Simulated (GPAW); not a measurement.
**AlSiPH4: atomisation calculation**

The run: atomisation calculation of AlSiPH4. Method and program: PBE/plane waves, scalar-relativistic datasets (GPAW 26.7.0).

The geometry comes from this level: GFN2-xTB.

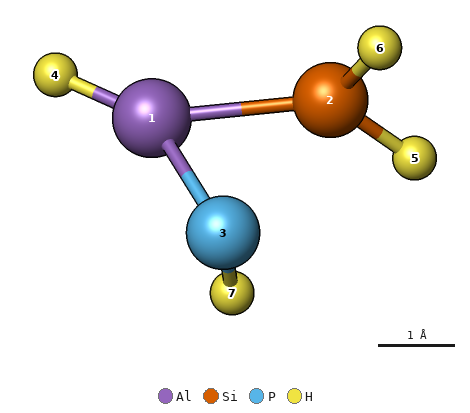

*The structure as given in the input (ball-and-stick view, seen at a tilt; atoms are numbered from 1 in the order of the input). Sticks mark near contacts.*

Bond lengths as drawn: Al–H 1.58 Å, Al–P 2.28 Å, Al–Si 2.40 Å, H–P 1.40 Å and H–Si 1.48 Å.

### Summary

```json
{"quantity": "outcome", "value": "converged"}
{"quantity": "energy relative to the program's reference atoms", "value": "−25.4414 eV"}
{"quantity": "atomisation energy", "value": "18.027 eV"}
{"quantity": "HOMO", "value": "−5.41 eV"}
{"quantity": "LUMO", "value": "−3.04 eV"}
{"quantity": "dipole moment", "value": "1.82 D"}
{"quantity": "hardware", "value": "1 thread of Arm Neoverse V1, 24 GiB of memory available, shared host"}
{"quantity": "wall time", "value": "52 s"}
{"quantity": "peak memory", "value": "0.82 GiB"}
```

### Input file (run.py)
```python
from ase import Atoms
from gpaw import GPAW, PW

molecule = Atoms(['Al', 'Si', 'P', 'H', 'H', 'H', 'H'],
    positions=[[ -1.155090,  -0.693600,  -0.564600],
               [  0.155030,   1.139220,   0.268220],
               [  0.595220,  -1.345760,   0.734540],
               [ -2.397310,  -1.072840,  -1.460610],
               [  1.477210,   1.668970,  -0.142820],
               [  0.003060,   1.702360,   1.630870],
               [  1.321870,  -1.398350,  -0.465600]])
molecule.center(vacuum=4.5)

gpaw_calc = GPAW(mode=PW(400), xc='PBE', maxiter=100, symmetry='off', txt='AlH4PSi.txt')
molecule.calc = gpaw_calc

e = molecule.get_potential_energy()
e_mol = {'PBE': e}

e_atom = {}
for symbol in sorted(set(molecule.symbols)):
    atom = Atoms(symbol, cell=molecule.cell, pbc=molecule.pbc)
    atom.center()
    atom.calc = GPAW(mode=PW(400),
                     xc='PBE',
                     maxiter=150,
                     symmetry='off',
                     hund=True,
                     txt=f'{symbol}_atom.txt')
    e = atom.get_potential_energy()
    e_atom[symbol] = {'PBE': e}

atomisation = {xc: sum(e_atom[x][xc] for x in molecule.symbols) - e_mol[xc] for xc in e_mol}
for xc, de in atomisation.items():
    print(f'{xc:32} {de:9.3f} eV')
```

Launch command:
```bash
python run.py
```

### The program's output
```
PBE                                 18.027 eV
```

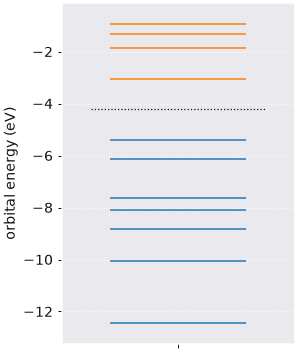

*Orbital energies near the frontier; the dotted line parts filled from empty levels, and levels within 0.02 eV of each other stand side by side.*

Highest filled −5.41 eV, lowest empty −3.04 eV, 2.37 eV apart.
